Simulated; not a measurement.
## Single-point calculation, with input and output: LuRu₂Si₂

The run: single-point calculation of LuRu₂Si₂ (I4/mmm, 5 atoms in the cell). Method and program: DFT, r2SCAN, plane waves, PAW, no spin polarisation.

The structure was built on a prototype by a generator; it need not be a known phase. Figures and captions count atoms from 1; the log counts them from 0 in places.

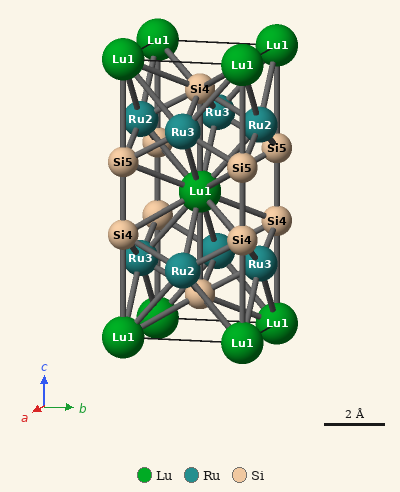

Figure 1. The structure as given in the input (ball-and-stick view of the cell 2 times as large as that of the calculation, set on its symmetry axes, seen slightly off an axis; atoms are numbered from 1 in the order of the input).

## Results in brief

```json
{"quantity": "outcome", "value": "converged"}
{"quantity": "space group (tolerance 0.01 Å)", "value": "I4/mmm (139)"}
{"quantity": "electrons treated", "value": "65"}
{"quantity": "free energy", "value": "−27807.8597 eV"}
{"quantity": "Fermi energy", "value": "16.214 eV"}
{"quantity": "pressure", "value": "0.13 GPa"}
{"quantity": "largest force (length of the vector)", "value": "under 0.001 eV/Å"}
{"quantity": "hardware", "value": "4 threads of Arm Neoverse V1, 24 GiB of memory available, shared host"}
{"quantity": "wall time", "value": "16 s (CPU time 62 s)"}
{"quantity": "peak memory", "value": "1 GiB"}
```

## Remarks

Settings chosen away from the usual ones: scf.occupations.width = null, scf.occupations.method = "tetrahedron_uncorrected".

## Input
```yaml
crystal:
  lattice:
    - [-2.0695117043, 2.0695117043, 4.7034346069]
    - [2.0695117043, -2.0695117043, 4.7034346069]
    - [2.0695117043, 2.0695117043, -4.7034346069]
  atoms:
    - { symbol: Lu, position: [0.0, 0.0, 0.0] }
    - { symbol: Ru, position: [0.75, 0.25, 0.5] }
    - { symbol: Ru, position: [0.25, 0.75, 0.5] }
    - { symbol: Si, position: [0.3692863889, 0.3692863889, 0.0] }
    - { symbol: Si, position: [0.6307136111, 0.6307136111, 0.0] }
basis:
  ecutwfc: 500
  ecutrho_ratio: 4
kpoints:
  mp_grid: { grid: [10, 10, 10] }
hamiltonian:
  xc: r2scan
scf:
  occupations: { method: tetrahedron_uncorrected }
output:
  forces: true
  stress: true
  write_density: true
  write_potential: true
  elf: true
  volumetric_format: npy
```

Command:
```bash
dft run input.yaml --threads 4 --pin off --max-ram 8192MiB --backend cpu --events-out ev --progress --plain --runs-dir out
```

## Output
```
Engine: dft, aarch64-unknown-linux-gnu
Pseudopotentials: kind: paw
Pseudopotential: Lu, paw, valence charge 25, recommended cutoff 500 eV (meta_gga), Lu.paw
Pseudopotential: Ru, paw, valence charge 16, recommended cutoff 500 eV (meta_gga), Ru.paw
Pseudopotential: Si, paw, valence charge 4, recommended cutoff 500 eV (meta_gga), Si.paw
Functional definition: r2SCAN
  parameter k0 = 0.174
  parameter k1 = 0.065
  parameter a1 = 4.9479
  exchange = r2scan_x(k0 = k0, k1 = k1, a1 = a1)
  correlation = r2scan_c
Crystal: 5 atoms, lattice volume = 80.577 Å³
Basis set: ecut = 500 eV, 2025 PW (Γ), exchange–correlation on 180×180×180 points (64 copies of the dense FFT grid, shifted against one another)
Bands: 39, of which v1, the nominal top of the filled ones, is band 33 counted from 1 (32 counted from 0)
Symmetry: 16 space group operations
Space group: I4/mmm (ITA 139), of the structure as read, at distance tolerance 4.3e-5 Å
k-points: 102 of 1000
Non-local potential: Lu, projectors of the file, l = 0: 3, l = 1: 2, l = 2: 2, l = 3: 3
Non-local potential: Ru, projectors of the file, l = 0: 3, l = 1: 2, l = 2: 2, l = 3: 1
Non-local potential: Si, projectors of the file, l = 0: 2, l = 1: 2, l = 2: 2
PAW form: soft (Blöchl's): semilocal exchange-correlation on the pseudo side does not see the compensation charge
PAW frozen core: Lu, regenerated for the run's functional (the file was generated under x = pbe(κ = 0.804, μ = 0.2195149727645171), c = pbe(β = 0.06672455060314922))
PAW frozen core: Ru, regenerated for the run's functional (the file was generated under x = pbe(κ = 0.804, μ = 0.2195149727645171), c = pbe(β = 0.06672455060314922))
PAW frozen core: Si, regenerated for the run's functional (the file was generated under x = pbe(κ = 0.804, μ = 0.2195149727645171), c = pbe(β = 0.06672455060314922))
PAW one-centre angular grid: Lu, 974 points (default); XC on 160 Gauss nodes
PAW one-centre angular grid: Ru, 590 points (default); XC on 160 Gauss nodes
PAW one-centre angular grid: Si, 302 points (default); XC on 160 Gauss nodes
Initial density: superposition of atomic densities (neutral atoms: chi_scale 0, normalization atom), corrected by the library's trained network
Initial wavefunctions: pseudopotential atomic-orbital guess
Functional: x = r2scan, c = r2scan; τ floored in thin density (d = 2e-4 eV/Å³)
SCF iter   1: F=—  HF=-27807.848962 eV  |F-HF|=—  |Δ(HF+E_count)|=         —  Δρ=9.33e-3  dr2=8.05e-2  dr2_τ=6.23e-2  ethr=1.77e-3  ⟨swp⟩=7.4  Hψ=18379  notcnv=0
preconditioner: auto → Kerker (q_TF=auto, 2.632 Å⁻¹)  [metal: no gap  n_scr=30 (ndim 8)  ℏωp=28.4 eV  f_vac=0.000]
SCF iter   2: F=—  HF=-27807.871542 eV  |F-HF|=—  |Δ(HF+E_count)|=   2.26e-2  Δρ=6.26e-3  dr2=3.92e-2  dr2_τ=3.49e-3  ethr=1.24e-4  ⟨swp⟩=4.0  Hψ=11872  notcnv=0  defer=150
SCF iter   3: F=—  HF=-27807.861033 eV  |F-HF|=—  |Δ(HF+E_count)|=   1.05e-2  Δρ=4.19e-3  dr2=1.91e-2  dr2_τ=4.92e-4  ethr=6.04e-5  ⟨swp⟩=4.0  Hψ=7722  notcnv=0  defer=150
SCF iter   4: F=—  HF=-27807.859607 eV  |F-HF|=—  |Δ(HF+E_count)|=   1.43e-3  Δρ=1.20e-3  dr2=3.71e-3  dr2_τ=2.34e-4  ethr=2.94e-5  ⟨swp⟩=3.0  Hψ=8392  notcnv=0  defer=149
SCF iter   5: F=—  HF=-27807.859401 eV  |F-HF|=—  |Δ(HF+E_count)|=   2.06e-4  Δρ=5.50e-4  dr2=2.67e-4  dr2_τ=1.34e-5  ethr=5.70e-6  ⟨swp⟩=3.2  Hψ=5704  notcnv=0  defer=149
SCF iter   6: F=—  HF=-27807.859488 eV  |F-HF|=—  |Δ(HF+E_count)|=   8.72e-5  Δρ=2.02e-4  dr2=7.86e-5  dr2_τ=1.96e-6  ethr=4.11e-7  ⟨swp⟩=4.0  Hψ=9838  notcnv=0  defer=149
SCF iter   7: F=—  HF=-27807.859688 eV  |F-HF|=—  |Δ(HF+E_count)|=   2.00e-4  Δρ=5.62e-5  dr2=4.24e-6  dr2_τ=2.99e-7  ethr=1.21e-7  ⟨swp⟩=3.9  Hψ=7674  notcnv=0  defer=149
SCF iter   8: F=—  HF=-27807.859689 eV  |F-HF|=—  |Δ(HF+E_count)|=   1.36e-6  Δρ=2.52e-5  dr2=9.55e-7  dr2_τ=4.65e-8  ethr=6.53e-9  ⟨swp⟩=4.0  Hψ=8509  notcnv=0  defer=149
SCF iter   9: F=-27807.859690 eV  HF=-27807.859690 eV  |F-HF|=7.63e-9  |Δ(HF+E_count)|=   2.58e-7  Δρ=6.64e-6  dr2=4.78e-8  dr2_τ=4.72e-9  ethr=1.54e-10  ⟨swp⟩=12.6  Hψ=40127  notcnv=0
SCF 1 converged in 9 iterations: F = -27807.859690 eV  dr2 = 4.78e-8
  greatest PAW one-centre occupation: 0.997 electrons in one spin orbital (limit 2), on the Ru atom at site 2 (counted from 0), in its partial waves of l = 1
```

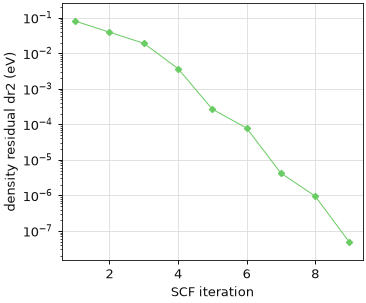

Figure 2. Convergence of the self-consistent field: density residual dr2 against the SCF iteration. The residual falls at every step.

```
SCF converged after 9 iterations
Free energy (F): -27807.859690 eV
Harris-Foulkes:  -27807.859690 eV  (|F-HF|=7.63e-9)
Internal energy: -27807.859650 eV  (E = F + TS)
E sigma→0 (E₀):  -27807.859690 eV
Entropy (-TS):   -0.000040 eV (-0.008 meV/atom)
Fermi energy:    16.213545 eV
--- Per-component energies (eV) ---
  E_band       = -216.103054
  E_kinetic    = 1540.957948
  E_local      = -10384.066747  (includes V_loc(G=0)·N_el)
  E_nonlocal   = 1306.036709
  E_hartree    = 4148.164257
  E_xc         = -691.339296
  E_vxc        = -934.105764  (∫ρ·V_xc dr)
  E_paw        = -15381.165057  (= ΣΔE_a)
  E_vpaw       = -99.740403  (= ΣTr[D̂ρ^β])
  E_aug_tail   = 0.000229  (compensation charges beyond the density's cutoff)
  E_vtau       = 58.487060  (kinetic-family band-sum trace: ∫τ·v_τ [+ j·A + Jᵃ·Aᵃ] dr)
  E_ewald      = -8346.350440
  E_core_change = -0.097254  (= ΣΔE_core)
  E_smearing   = -0.000040  (= −TS)
  E_closure    = -0.000000  (closes the sum)
  Σ components = -27807.859690   (vs F -27807.859690, Δ=0.00e0)
--- Forces (eV/Å), atoms counted from 1 ---
  atom   1  Lu     0.00000000     0.00000000     0.00000000
  atom   2  Ru     0.00000000     0.00000000     0.00000000
  atom   3  Ru     0.00000000     0.00000000     0.00000000
  atom   4  Si    -0.00000000     0.00000000    -0.00004652
  atom   5  Si    -0.00000000    -0.00000000     0.00004652
  max |Σ_I F_I| component: 8.67e-18 eV/Å
--- Stress (GPa, compression-positive) ---
        0.248517      -0.000000       0.000000
       -0.000000       0.248517       0.000000
        0.000000      -0.000000      -0.121779
  P = ⅓ Tr σ = 0.1251 GPa (1.251 kbar)
--- Band table (eV; the first three rows and the last of 102) ---
  k-point 0: bands = ["-58.0025", "-57.9557", "-41.6254", "-27.4453", "-27.4453", "-27.2091", "-27.1949", "-27.1949", "-27.1461", "-11.6823", "-11.6823", "-11.5551", "5.0276", "8.4330", "10.1825", "11.1462", "11.1462", "11.2237", "11.2421", "11.2421", "11.2466", "11.2971", "11.9427", "11.9427", "12.2037", "14.0208", "14.4126", "14.4126", "15.4128", "15.5797", "15.8898", "15.8898", "15.9628", "16.4655", "17.8701", "19.6862", "19.6862", "19.8743", "20.8461"]
  k-point 1: bands = ["-58.0003", "-57.9579", "-41.6253", "-27.4490", "-27.4192", "-27.2230", "-27.2059", "-27.1924", "-27.1490", "-11.6866", "-11.6854", "-11.5548", "5.2086", "8.5213", "10.3489", "11.1165", "11.1638", "11.2246", "11.2423", "11.2436", "11.2462", "11.2968", "11.6405", "12.0284", "12.4152", "13.5152", "14.0634", "14.9679", "15.1712", "15.5875", "15.7276", "15.7283", "15.8023", "16.3823", "18.0558", "18.5207", "20.0653", "20.3457", "21.3665"]
  k-point 2: bands = ["-57.9943", "-57.9637", "-41.6250", "-27.4589", "-27.3506", "-27.2960", "-27.1974", "-27.1858", "-27.1566", "-11.6973", "-11.6937", "-11.5539", "5.6933", "8.7478", "10.5193", "11.1061", "11.1907", "11.2272", "11.2315", "11.2419", "11.2556", "11.2961", "11.4326", "12.2790", "12.7542", "13.0118", "13.0641", "14.9806", "15.2460", "15.3641", "15.4112", "15.4663", "15.5843", "16.2059", "17.9187", "18.3067", "20.4341", "20.8865", "21.8042"]
  k-point 101: bands = ["-58.0025", "-57.9557", "-41.6256", "-27.4455", "-27.4455", "-27.2084", "-27.1949", "-27.1949", "-27.1455", "-11.6804", "-11.6804", "-11.5667", "6.3040", "6.7948", "10.1383", "11.1820", "11.1820", "11.2079", "11.2279", "11.2453", "11.2658", "11.2658", "11.9768", "11.9768", "12.3475", "13.4547", "13.7174", "13.7464", "13.7464", "16.0362", "16.5316", "16.5316", "17.5287", "17.8695", "19.1642", "19.2209", "20.1618", "20.8675", "20.8675"]
```

## File rho_z.tsv
```
# z_ang	rho[e/angstrom^3]
# format = dft-planar-average/11
# lattice	-2.069511704	2.069511704	4.703434607
# lattice	2.069511704	-2.069511704	4.703434607
# lattice	2.069511704	2.069511704	-4.703434607
# sites	5
# site	71	0.000000000	0.000000000	0.000000000
# site	44	0.000000000	2.069511704	2.351717303
# site	44	2.069511704	0.000000000	2.351717303
# site	14	0.000000000	0.000000000	3.473828763
# site	14	0.000000000	0.000000000	5.933040451
0.000000	1.218322e0
0.123104	1.196661e0
0.246208	1.135065e0
0.369312	1.042856e0
0.492416	9.329589e-1
0.615520	8.188188e-1
0.738624	7.117439e-1
0.861728	6.197041e-1
0.984832	5.476534e-1
1.107936	4.985226e-1
1.231040	4.739408e-1
1.354144	4.744049e-1
1.477248	4.991559e-1
1.600352	5.460153e-1
1.723456	6.112241e-1
1.846560	6.893649e-1
1.969664	7.736203e-1
2.092768	8.565638e-1
2.215872	9.313510e-1
2.338976	9.928931e-1
2.462080	1.038542e0
2.585184	1.067961e0
2.708288	1.082168e0
2.831392	1.082168e0
2.954496	1.067961e0
3.077600	1.038542e0
3.200704	9.928931e-1
3.323808	9.313510e-1
3.446912	8.565638e-1
3.570016	7.736203e-1
3.693120	6.893649e-1
3.816224	6.112241e-1
3.939328	5.460153e-1
4.062432	4.991559e-1
4.185536	4.744049e-1
4.308640	4.739408e-1
4.431744	4.985226e-1
4.554848	5.476534e-1
4.677952	6.197041e-1
4.801056	7.117439e-1
4.924160	8.188188e-1
5.047264	9.329589e-1
5.170368	1.042856e0
5.293472	1.135065e0
5.416576	1.196661e0
```

## File v_z.tsv
```
# z_ang	v_es[eV]	v_tot[eV]
# format = dft-planar-average/11
# xc	r2scan
# density_cutoff_ev	2000
# datasets	Lu=:simpson_from_first_knot:soft:shift=0	Ru=:simpson_from_first_knot:soft:shift=0	Si=:simpson_from_first_knot:soft:shift=0
# lattice	-2.069511704	2.069511704	4.703434607
# lattice	2.069511704	-2.069511704	4.703434607
# lattice	2.069511704	2.069511704	-4.703434607
# sites	5
# site	71	0.000000000	0.000000000	0.000000000
# site	44	0.000000000	2.069511704	2.351717303
# site	44	2.069511704	0.000000000	2.351717303
# site	14	0.000000000	0.000000000	3.473828763
# site	14	0.000000000	0.000000000	5.933040451
0.000000	2.350885e0	-1.089584e1
0.123104	2.453901e0	-1.075850e1
0.246208	2.758038e0	-1.036383e1
0.369312	3.248865e0	-9.754089e0
0.492416	3.902554e0	-8.976304e0
0.615520	4.686943e0	-8.068663e0
0.738624	5.562649e0	-7.064893e0
0.861728	6.481947e0	-6.012801e0
0.984832	7.376829e0	-4.998051e0
1.107936	8.163043e0	-4.133628e0
1.231040	8.761704e0	-3.518122e0
1.354144	9.113034e0	-3.207568e0
1.477248	9.185278e0	-3.212871e0
1.600352	8.982241e0	-3.512840e0
1.723456	8.545947e0	-4.062983e0
1.846560	7.944937e0	-4.795785e0
1.969664	7.250157e0	-5.625039e0
2.092768	6.521151e0	-6.459234e0
2.215872	5.814001e0	-7.218291e0
2.338976	5.179466e0	-7.858259e0
2.462080	4.660013e0	-8.367063e0
2.585184	4.291321e0	-8.732904e0
2.708288	4.099835e0	-8.928819e0
2.831392	4.099835e0	-8.928819e0
2.954496	4.291321e0	-8.732904e0
3.077600	4.660013e0	-8.367063e0
3.200704	5.179466e0	-7.858259e0
3.323808	5.814001e0	-7.218291e0
3.446912	6.521151e0	-6.459234e0
3.570016	7.250157e0	-5.625039e0
3.693120	7.944937e0	-4.795785e0
3.816224	8.545947e0	-4.062983e0
3.939328	8.982241e0	-3.512840e0
4.062432	9.185278e0	-3.212871e0
4.185536	9.113034e0	-3.207568e0
4.308640	8.761704e0	-3.518122e0
4.431744	8.163043e0	-4.133628e0
4.554848	7.376829e0	-4.998051e0
4.677952	6.481947e0	-6.012801e0
4.801056	5.562649e0	-7.064893e0
4.924160	4.686943e0	-8.068663e0
5.047264	3.902554e0	-8.976304e0
5.170368	3.248865e0	-9.754089e0
5.293472	2.758038e0	-1.036383e1
5.416576	2.453901e0	-1.075850e1
```

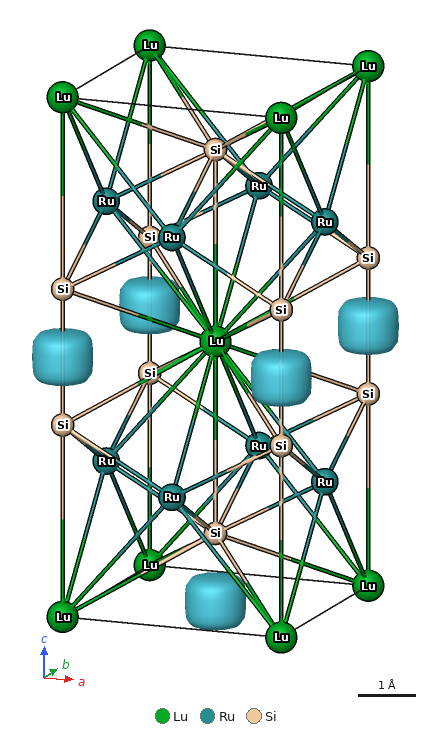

Figure 3. Isosurface of the electron localisation function at 0.75 (cyan), seen slightly off an axis. Core shells and regions of very low density are left out. Sticks mark near contacts. The outline is the cell set on symmetry axes. Along the contacts the grid gives the following. Si–Ru (2.35 Å): the ELF is about 0.45 at the midpoint. In a PAW calculation such maps are meaningful between the atoms, not at the nuclei.

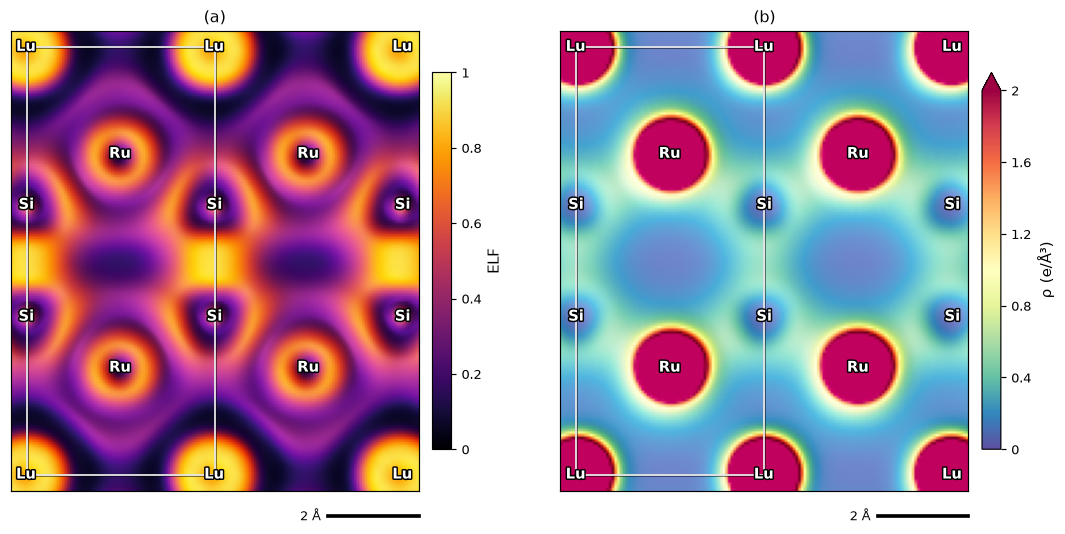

Figure 4. (a) ELF; (b) valence charge density (pseudo) on the (010) plane of the conventional cell. Atoms in the plane: Lu, Ru and Si. Si–Ru (2.35 Å): ρ is about 0.61 e/Å³ halfway; the ELF is about 0.45 at the midpoint. Si–Si (2.46 Å): ρ is about 0.45 e/Å³ halfway, a local maximum along the line; the ELF peaks at about 0.85 between the atoms (localised, shared-pair bonding). Lu–Ru (3.13 Å): ρ at the midpoint is about 0.18 e/Å³; the ELF is about 0.25 at the midpoint. Lu–Si (3.47 Å): ρ at the midpoint is about 0.13 e/Å³; the ELF is about 0.20 at the midpoint and 0.05 at its lowest between the atoms. Away from the nuclei the density in this plane falls to 0.07 e/Å³ at its lowest. The strong features right at Lu and Ru lie inside the PAW spheres (semicore, d or f shells) and say nothing about bonding.
